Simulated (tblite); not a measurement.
Molecular dynamics of C₂H₆O₂S

- system: C₂H₆O₂S (Dimethyl sulfone), SMILES CS(C)(=O)=O
- method: GFN2-xTB Langevin dynamics, gas phase (tblite 0.8.0)

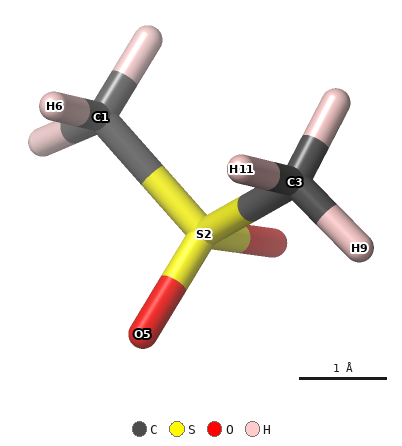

Fig. 1: The starting structure (stick view, seen at a tilt; atoms are numbered from 1 in the order of the input). Bond lengths as drawn: C–H 1.08 Å, C–S 1.81 Å and O–S 1.44 Å.

### Results in brief

```json
{"quantity": "outcome", "value": "finished"}
{"quantity": "mean temperature over the second half", "value": "548 K"}
{"quantity": "trajectory", "value": "25 frames kept, 12600 fs"}
{"quantity": "hardware", "value": "1 CPU thread, shared host"}
{"quantity": "wall time", "value": "33 s"}
{"quantity": "peak memory", "value": "0.5 GiB"}
```

### The input
```
{"job": {"dt": 1.5, "steps": 8000, "equilibration": 400, "friction": 0.005, "h_mass": 4.0, "temperature": 500, "xc": "GFN2-xTB", "basis": "xTB", "kind": "md"}, "charge": 0, "multiplicity": 1}
C      1.410422    -0.360272    -0.148521
S      0.025156     0.791963     0.065484
C     -1.425875    -0.297460     0.066917
O     -0.043489     1.645650    -1.086699
O      0.136944     1.407989     1.357388
H      1.411823    -1.049144     0.685490
H      1.285094    -0.873906    -1.092288
H      2.323261     0.222229    -0.156188
H     -2.303077     0.324929     0.192926
H     -1.465109    -0.813473    -0.883036
H     -1.333452    -0.987825     0.894672
```

The first line tells a small driver script what to run in tblite; the rest is the geometry in Å.

Command:
```bash
OMP_NUM_THREADS=1 python <driver script> task.json out
```

### Output
```
t/fs     T/K   E - E0/eV
     0.0    461.7    -0.0000
   525.0    468.1     0.6039
  1050.0    731.8     0.7839
  1575.0    575.1     0.6281
  2100.0    515.1     0.3900
  2625.0    492.7     0.6413
  3150.0    521.3     0.5963
  3675.0    447.3     0.6058
  4200.0    410.8     0.8997
  4725.0    540.2     0.4863
  5250.0    522.0     0.4077
  5775.0    455.8     0.8144
  6300.0    661.6     0.6620
  6825.0    578.0     0.6064
  7350.0    495.1     0.5380
  7875.0    568.2     0.7065
  8400.0    403.9     0.3598
  8925.0    580.2     0.6584
  9450.0    719.0     0.5705
  9975.0    484.9     0.3183
 10500.0    572.4     0.5432
 11025.0    527.6     0.3642
 11550.0    594.1     0.5865
 12075.0    426.8     0.4620
 12600.0    506.4     0.2971
```

### Trajectory as extended XYZ (Å, eV, eV/Å), 19 of the 25 frames kept, from step=0 to step=8400
```
11
Properties=species:S:1:pos:R:3:forces:R:3 step=0 time_fs=0.0 energy=-508.50001 temperature=461.7
C     1.4104   -0.3603   -0.1485    0.0000  -0.0010   0.0010
S     0.0252    0.7920    0.0655    0.0000   0.0000   0.0000
C    -1.4259   -0.2975    0.0669    0.0000  -0.0010  -0.0010
O    -0.0435    1.6457   -1.0867   -0.0010   0.0000   0.0000
O     0.1369    1.4080    1.3574    0.0010   0.0000   0.0000
H     1.4118   -1.0491    0.6855    0.0020  -0.0010   0.0020
H     1.2851   -0.8739   -1.0923   -0.0020   0.0020  -0.0010
H     2.3233    0.2222   -0.1562    0.0010   0.0010   0.0000
H    -2.3031    0.3249    0.1929    0.0010   0.0000   0.0000
H    -1.4651   -0.8135   -0.8830   -0.0010  -0.0010  -0.0010
H    -1.3335   -0.9878    0.8947    0.0000   0.0020   0.0000
11
Properties=species:S:1:pos:R:3:forces:R:3 step=350 time_fs=525.0 energy=-507.89610 temperature=468.1
C     1.0362    0.3121   -1.4359    1.1600   2.9330  -1.0980
S     0.2331    1.0931   -0.0420    2.0150   1.0470   1.1000
C    -0.4620   -0.2892    0.7377   -0.7020   0.6040   1.4200
O    -0.7794    1.9107   -0.5692   -1.7210   1.0200  -1.0240
O     1.0582    1.7497    0.9476    0.5020  -0.3390  -0.5350
H     1.6321   -0.4752   -1.0711    0.2380  -0.8840  -0.1890
H     0.2076    0.2206   -2.0961   -0.4300  -1.0960  -0.2390
H     1.6520    1.0910   -2.0073   -0.3330  -1.0280   1.0660
H     0.2490   -0.7260    1.4113    0.1600  -0.5180  -0.1880
H    -1.2040    0.2355    1.3421   -0.3250  -0.5950  -0.0130
H    -0.8659   -0.8277   -0.0664   -0.5640  -1.1450  -0.3030
11
Properties=species:S:1:pos:R:3:forces:R:3 step=1050 time_fs=1575.0 energy=-507.87187 temperature=575.1
C     2.0212    1.3510   -0.3512   -0.2810  -1.7490   0.9990
S     0.6419    0.9333    0.9327    0.9110   0.8340   1.3450
C     0.5232   -0.9035    0.9905   -1.0970   1.1930  -1.2900
O    -0.4956    1.4887    0.2344    0.0820  -0.1590   0.7490
O     0.9214    1.3305    2.3547   -0.3840  -0.3790  -3.0330
H     2.5224    2.2042   -0.0092    0.3550   1.2810   0.4300
H     2.8272    0.5703   -0.4569   -1.3270   0.5430  -0.1270
H     1.3752    1.5663   -1.1938    0.5000  -0.2920  -0.1060
H    -0.2681   -1.1577    0.2438    0.6160  -0.0650   1.0000
H     1.4784   -1.1571    0.6194    0.7410  -0.7750  -0.0080
H     0.3368   -1.1213    2.0220   -0.1180  -0.4310   0.0400
11
Properties=species:S:1:pos:R:3:forces:R:3 step=1400 time_fs=2100.0 energy=-508.11005 temperature=515.1
C     2.2765    2.4260    0.8247    0.1050  -1.0000   0.5250
S     0.8244    1.5717    1.6063   -0.1680   1.6990  -1.3330
C     1.1886   -0.1270    1.2959    1.3610  -0.8180   1.0710
O    -0.2902    1.8993    0.7524   -0.0090  -0.2250  -0.0330
O     0.6383    1.9152    2.9762    0.5370  -0.1170   0.7490
H     2.5362    3.2490    1.4440    0.0600   0.7270   0.3020
H     3.1192    1.7148    0.8641   -0.5230   0.3780  -0.3630
H     1.9859    2.7430   -0.1714    0.1420  -0.2130   0.1960
H     0.8720   -0.1741    0.2731    0.1880  -0.7240  -0.1460
H     2.2274   -0.4593    1.5666   -0.7180   0.7400  -0.8750
H     0.6289   -0.6817    2.0168   -0.9750  -0.4480  -0.0910
11
Properties=species:S:1:pos:R:3:forces:R:3 step=1750 time_fs=2625.0 energy=-507.85873 temperature=492.7
C     1.5682    2.1305    1.1551   -0.0080  -0.4770   4.5820
S     0.6412    0.7087    2.0839    1.5370   1.4230  -0.2870
C     1.8541   -0.5838    2.2840    1.2910   0.0020   0.0800
O    -0.3792    0.2294    1.2459   -1.6620  -0.4770  -1.1650
O     0.3286    1.1337    3.4033   -0.4890   0.5870   0.8170
H     1.2290    3.1033    1.5973    0.6590  -1.1160  -0.3160
H     2.6009    1.8378    1.3329   -0.0940   0.6480   0.1270
H     1.3442    2.0646    0.1884   -0.9960  -0.2650  -3.5900
H     2.2773   -0.7297    1.2302   -0.4000  -0.3160   1.8940
H     2.5501   -0.0918    3.0252   -0.3290  -0.8340  -1.0950
H     1.3934   -1.4637    2.8085    0.4910   0.8260  -1.0460
11
Properties=species:S:1:pos:R:3:forces:R:3 step=2450 time_fs=3675.0 energy=-507.89423 temperature=447.3
C     1.5956    1.1925    0.1100   -0.8990  -0.5050  -1.3320
S     2.5530    0.6231    1.5427    1.9890   2.7240  -0.8980
C     3.8768   -0.3995    0.8354    1.3280   0.1580  -2.0380
O     1.7406   -0.2754    2.2261   -1.7320  -1.5850   1.8740
O     3.1248    1.7915    2.2462   -0.7270  -1.8110  -1.0230
H     1.1187    2.1773    0.2842   -0.0060  -0.9450   0.2270
H     2.2773    1.3814   -0.7381   -0.2750  -0.3970   0.4280
H     0.8391    0.3308   -0.1625    1.4180   1.9160   0.5840
H     3.6173   -1.1902    0.1085   -0.9040   0.0210   1.0020
H     4.5029    0.1872    0.0991   -0.1680   0.0720   1.5350
H     4.4360   -0.8376    1.6649   -0.0240   0.3520  -0.3600
11
Properties=species:S:1:pos:R:3:forces:R:3 step=2800 time_fs=4200.0 energy=-507.60029 temperature=410.8
C     1.8965    1.6788    0.7645   -0.1020   4.1410   0.5990
S     3.1326    0.6802    1.3073    1.0680  -5.4770   1.7500
C     4.4306    0.6468    0.1049    1.6810   0.1090  -1.3440
O     2.5412   -0.6673    1.3501    0.3650   1.0320  -0.9720
O     3.7549    0.9102    2.5776    0.0770   1.6690   0.1300
H     1.0477    1.5304    1.3845   -0.7040  -0.1180   0.3310
H     2.3293    2.7128    0.9789   -0.9020  -0.9130  -0.5710
H     1.6894    1.5377   -0.2582   -0.1290  -0.1980  -0.8740
H     5.2852    1.3416    0.1905   -1.0290   0.3580   0.1690
H     4.9227   -0.2710    0.3076    0.2950  -1.1890   0.6140
H     4.1756    0.5036   -0.9447   -0.6180   0.5880   0.1690
11
Properties=species:S:1:pos:R:3:forces:R:3 step=3150 time_fs=4725.0 energy=-508.01371 temperature=540.2
C     1.9310    3.6083   -0.9441    0.9780  -0.9950  -0.3880
S     2.2051    2.1058    0.2067    0.1110  -0.7720  -2.9080
C     4.0531    1.9155    0.5075   -0.0840   0.3390  -1.8390
O     1.7329    0.8965   -0.4861    0.6450   1.4380   0.8180
O     1.5828    2.4769    1.4061   -0.7650   0.1900   2.1400
H     1.0089    4.1977   -0.8237    0.3520  -0.9330   0.0510
H     2.7644    4.2640   -0.6899   -0.0690  -0.1370  -0.2880
H     2.0555    3.1309   -1.9502   -0.2690   0.8770   0.8710
H     4.1721    1.0170    1.1071    0.0070   0.1090  -0.3560
H     4.5746    1.8566   -0.5357   -0.9210  -0.0310   2.0570
H     4.3737    2.7873    1.0683    0.0150  -0.0850  -0.1580
11
Properties=species:S:1:pos:R:3:forces:R:3 step=3850 time_fs=5775.0 energy=-507.68556 temperature=455.8
C     3.0937    3.2062   -1.8174   -0.1790  -1.8040  -0.4760
S     3.8401    2.9143   -0.1262   -1.4890   1.4990  -0.7000
C     5.5066    2.2604   -0.5178   -0.6750   2.4100  -2.1640
O     2.9871    1.8274    0.3908    1.4900   1.7240  -0.1200
O     3.8353    4.2939    0.4339    0.2570  -2.7150  -0.1260
H     2.1534    3.6263   -1.4578   -0.0480  -0.4770  -0.5140
H     3.4757    3.8166   -2.6152    0.7530   0.8090   0.5450
H     3.0322    2.2082   -2.3728   -0.5570   1.0050   1.2780
H     5.2402    1.6931   -1.3901    0.1610  -0.3460  -0.2950
H     6.2015    3.0799   -0.8199   -0.7150  -0.5500   0.4030
H     5.9153    1.6637    0.1895    1.0020  -1.5540   2.1700
11
Properties=species:S:1:pos:R:3:forces:R:3 step=4200 time_fs=6300.0 energy=-507.83800 temperature=661.6
C     4.0733    4.7836   -2.2368   -3.3960   0.4710  -0.6950
S     4.6557    4.0403   -0.7954    3.5160  -0.1900  -0.2150
C     6.0485    3.0286   -1.5900   -0.9630  -0.5970   1.4220
O     3.8313    3.0752   -0.2129   -1.9030  -1.3240   1.0030
O     5.1396    5.1284    0.0410   -0.1740  -0.8660  -0.6750
H     3.2971    5.4328   -1.7930    0.1370   0.0060  -0.6780
H     4.8613    5.3524   -2.5565    1.7930   1.5120  -0.6620
H     3.6669    4.2520   -3.1115    0.0970  -0.2910   0.8500
H     5.9342    2.9219   -2.6717   -0.2150  -0.0890   0.6230
H     6.9236    3.5654   -1.3503    1.0210   0.3580   0.0810
H     6.0290    2.0621   -1.0052    0.0880   1.0120  -1.0550
11
Properties=species:S:1:pos:R:3:forces:R:3 step=4550 time_fs=6825.0 energy=-507.89364 temperature=578.0
C     2.2644    5.7164   -1.3297    0.1390  -0.1140  -0.4500
S     2.9194    4.1389   -0.6955   -0.5140  -0.3870   2.7800
C     3.1403    3.1500   -2.0770    2.2160   1.3160  -3.5330
O     2.0403    3.4737    0.2339   -0.6560   0.4960  -0.3000
O     4.2445    4.2747   -0.1626    0.3790   0.9280  -0.0720
H     2.6489    6.5308   -0.7142   -0.4130  -0.2550  -0.0600
H     2.7466    5.7618   -2.3049   -0.0740   0.2270   0.0740
H     1.1721    5.7018   -1.4764    0.6890  -0.0030   0.4480
H     2.6073    3.4544   -2.9788   -0.6480  -0.3410   0.3900
H     4.1859    3.4995   -2.3456   -0.7240  -0.5730   0.2150
H     3.2180    2.1155   -1.9645   -0.3950  -1.2950   0.5080
11
Properties=species:S:1:pos:R:3:forces:R:3 step=5250 time_fs=7875.0 energy=-507.79353 temperature=568.2
C     0.2239    4.7416   -1.5625   -0.2060  -0.4860  -2.5730
S    -0.3238    2.9830   -1.8916    3.5490  -0.7370  -1.1400
C    -0.0700    2.8614   -3.8457   -0.0560   0.6320   0.0350
O    -1.6961    2.7338   -1.7841   -2.1980   0.2310   0.4280
O     0.5469    2.0736   -1.1442   -0.5730   0.9750  -0.9580
H     1.1292    4.8056   -2.2126   -0.6440  -0.0110   0.6200
H    -0.5817    5.3052   -2.0649    0.4780   0.0140   0.6500
H     0.4743    5.0512   -0.5845   -0.1850  -0.0320   0.8100
H    -0.4935    1.8875   -4.1102   -0.0760   0.4800   0.2120
H    -0.6298    3.7015   -4.3177   -0.1850  -0.7950   0.7930
H     0.8911    2.9500   -4.3777    0.0950  -0.2700   1.1210
11
Properties=species:S:1:pos:R:3:forces:R:3 step=5600 time_fs=8400.0 energy=-508.14018 temperature=403.9
C    -1.1824    4.5781   -0.3779   -1.5960  -1.5760  -0.7010
S    -1.3927    2.7899   -0.8673    1.7950   0.1500   2.6530
C    -2.9472    2.8536   -1.6726   -0.6180  -1.1610  -1.1100
O    -1.5447    2.0251    0.3720    0.0610   0.4920  -1.2950
O    -0.2410    2.5177   -1.6805   -0.3950  -0.4360  -0.3960
H    -1.4064    5.0914   -1.2749   -0.1180   0.6830  -0.6840
H    -1.9089    4.7634    0.3784   -0.2080   0.2660   0.5270
H    -0.2005    4.7305   -0.0869    1.5210   0.1870   0.6050
H    -3.4800    1.9177   -1.8508    0.4990  -0.1740   0.2210
H    -3.4896    3.3816   -0.9524   -0.9580   0.9620   0.6240
H    -2.8337    3.3240   -2.6206    0.0180   0.6060  -0.4440
11
Properties=species:S:1:pos:R:3:forces:R:3 step=5950 time_fs=8925.0 energy=-507.84159 temperature=580.2
C    -2.4844    3.8022   -0.7039    2.7160  -1.0690   0.7370
S    -2.0692    2.0340   -0.1445   -0.5470   0.5550   0.7040
C    -3.3371    1.9277    1.1542    1.6330   2.6300   1.0620
O    -0.7100    2.0151    0.3833   -1.3460   0.2870  -0.3640
O    -2.4376    0.9848   -1.0436    0.1880   0.0750  -0.8440
H    -3.2729    3.8730   -1.4207    0.0620  -0.0270  -0.2560
H    -2.6677    4.3578    0.2320    0.0980  -0.3300  -0.7760
H    -1.4133    3.9655   -1.0447   -1.6850   0.6570  -0.0920
H    -3.2705    0.9892    1.5857    0.3340  -1.3910   1.2150
H    -3.1048    2.8291    1.8126   -0.2200  -1.5930  -0.3020
H    -4.3133    2.0606    0.8149   -1.2330   0.2070  -1.0840
11
Properties=species:S:1:pos:R:3:forces:R:3 step=6650 time_fs=9975.0 energy=-508.18166 temperature=484.9
C    -3.3130    4.2359   -0.5504   -1.0430   1.4760   0.5340
S    -3.5212    3.6847    1.1470    0.8020  -2.7250  -1.4580
C    -5.2444    3.2385    1.2788   -1.6100  -0.3980  -0.9010
O    -3.3481    4.7538    2.0290    0.5980   1.7960   1.5380
O    -2.6818    2.5032    1.2513   -0.5050   0.6030   0.3830
H    -2.3418    4.5285   -0.8115    1.5370   0.6610   0.3990
H    -3.4704    3.4464   -1.2084   -1.0520  -1.2760  -0.8740
H    -3.9699    5.1080   -0.6474    0.0370  -0.4660  -0.3160
H    -5.4776    2.7524    2.2114    0.3290   0.0850   0.4170
H    -5.8262    4.1657    1.2103    0.2930  -0.2540   0.0690
H    -5.6214    2.5387    0.5044    0.6140   0.4980   0.2090
11
Properties=species:S:1:pos:R:3:forces:R:3 step=7000 time_fs=10500.0 energy=-507.95685 temperature=572.4
C    -4.4314    3.7281   -1.1713    2.6570  -0.3280  -1.0500
S    -4.7269    4.2008    0.5130    1.7300  -0.8200   1.4530
C    -5.8039    2.8738    1.1224    0.6140   0.4940  -0.6570
O    -5.4481    5.4059    0.5065   -0.8570   1.8940   0.2400
O    -3.4599    4.1229    1.2348   -0.9910   0.2390  -0.7200
H    -3.4619    4.2376   -1.5533   -1.6070  -0.6540   0.7590
H    -4.1953    2.6716   -1.0657    0.1640  -0.0110  -0.3340
H    -5.1903    3.8617   -1.9076   -0.6250   0.3260   0.0240
H    -6.7774    3.2537    1.1031   -1.3880   0.6000   0.1070
H    -5.6713    2.2815    0.2508   -0.1480  -1.4140   0.1770
H    -5.5767    2.4952    2.0960    0.4510  -0.3260   0.0010
11
Properties=species:S:1:pos:R:3:forces:R:3 step=7350 time_fs=11025.0 energy=-508.13578 temperature=527.6
C    -3.2310    2.7366   -0.6099   -1.9900   0.4540  -0.3770
S    -4.0072    3.9681    0.5450   -0.2140   1.3640   0.4010
C    -3.4182    3.4240    2.2041    0.3080   0.4890  -1.0140
O    -5.4678    3.9925    0.5601    1.3420  -0.6320  -0.3230
O    -3.3815    5.2446    0.2534   -0.1650  -0.6320  -0.0080
H    -2.8056    3.3262   -1.3831    0.3380   0.6100  -0.5510
H    -2.4619    2.1695   -0.1645    0.2840  -0.6480   0.6310
H    -4.0678    2.1809   -1.0617    0.5710  -0.1170   0.4630
H    -3.9622    2.4867    2.2494    0.2140   0.2560   0.9010
H    -2.3421    3.3117    2.0604   -0.2650  -0.2540   0.1730
H    -3.5629    4.2397    2.9310   -0.4230  -0.8900  -0.2960
11
Properties=species:S:1:pos:R:3:forces:R:3 step=8050 time_fs=12075.0 energy=-508.03804 temperature=426.8
C     1.3201    4.6564    0.3865    0.1880   1.2660   0.1120
S    -0.4873    4.3127    0.3122    0.9310   2.4380   0.5170
C    -1.0825    4.1382    2.0225   -2.4500  -1.0460  -1.8780
O    -0.4812    3.0264   -0.2330   -0.6550  -2.4600  -1.1100
O    -1.2183    5.3587   -0.3728    0.4680  -0.3840   0.4350
H     1.6441    4.9927   -0.6133   -0.3080   0.1230   0.6180
H     1.5690    5.3904    1.1830   -0.2310  -0.4020  -0.7710
H     1.8375    3.7356    0.5707   -0.1250  -0.4160   0.2270
H    -0.7297    3.1305    2.2628   -0.1110   0.7450   0.5440
H    -0.9728    4.9763    2.6611    0.5040   0.1950   0.4560
H    -2.2164    4.0714    1.7380    1.7870  -0.0600   0.8510
11
Properties=species:S:1:pos:R:3:forces:R:3 step=8400 time_fs=12600.0 energy=-508.20292 temperature=506.4
C     1.3420    5.1029    1.9593    0.8290  -1.1100   0.4490
S    -0.1979    4.6292    1.1873    0.4120  -2.3300   0.1630
C    -1.2405    4.1374    2.5931   -0.0090  -1.1320  -0.5470
O     0.0256    3.4805    0.3029   -0.2810   1.3880   0.7900
O    -0.8309    5.8016    0.7168   -0.3580   1.1470  -1.1260
H     1.9903    5.4473    1.1667    0.2460  -0.0690   0.1210
H     1.1118    5.8822    2.6428   -0.1410   0.6910   0.3290
H     1.7680    4.2458    2.5455   -0.3060   0.7270  -0.8970
H    -1.6091    3.1184    2.2862    0.2530   1.0930   0.7980
H    -0.6788    4.1522    3.5410   -0.5480  -0.1030  -0.6190
H    -2.0141    4.8921    2.5011   -0.0990  -0.3020   0.5390
```

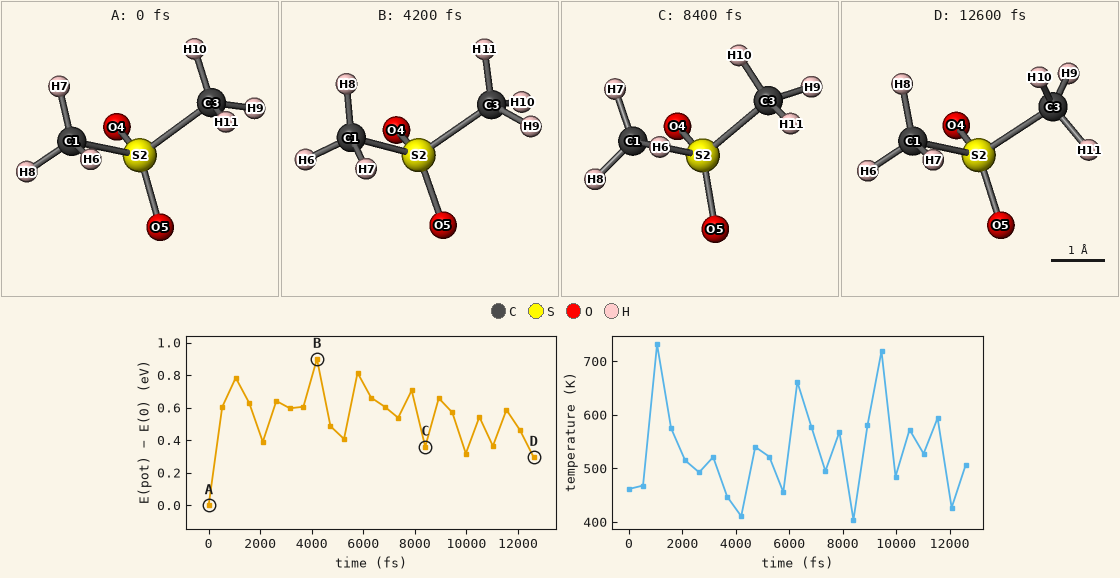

Fig. 2: Frames of the molecular dynamics (ball-and-stick, seen at a tilt) above the curves, on which the letters mark them. The trajectory kept here has 25 frames over 12600 fs. The temperature starts at 462 K, ranges from 404 to 732 K and averages 548 K over the second half. The potential energy ends 0.297 eV above its first value. After an unweighted best fit of the last frame on the first, the root-mean-square displacement is 0.99 Å, and H8 has moved furthest (1.71 Å).

Hardware: one thread of Intel Xeon at 2.6 GHz. The machine was shared with other jobs.
